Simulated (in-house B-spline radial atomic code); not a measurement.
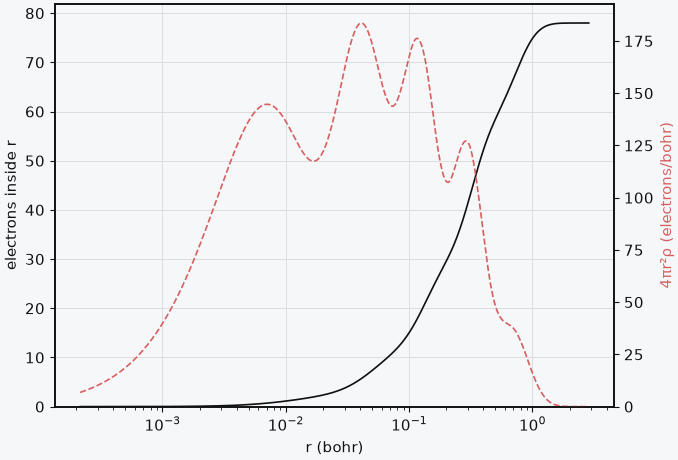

Np¹⁵⁺ (Z = 93, 78 electrons); electrons: [Xe] 4f14 5d10. Method: scalar-relativistic (spin-free one-electron X2C) BP86, spin-polarised, spherical fractional occupations, Fermi nucleus, basis-set limit; computed with an in-house B-spline radial code. Radial functions and radii carry no picture-change correction.

The plot shows the number of electrons inside radius r (solid) and the radial density 4πr²ρ (dashed).

### Describe it and give its main numbers.

The count levels off at 78 electrons. Half of them lie within 0.281 bohr, 90 % within 0.802 bohr and 99 % within 1.25 bohr. The radial density has minima at 0.017, 0.073 and 0.21 bohr, where the count stands at 2.0, 11.0 and 30.3; these part the shells that the density resolves.

Timing: the run behind this needed 0.77 s (wall time) on one thread (processor not recorded).
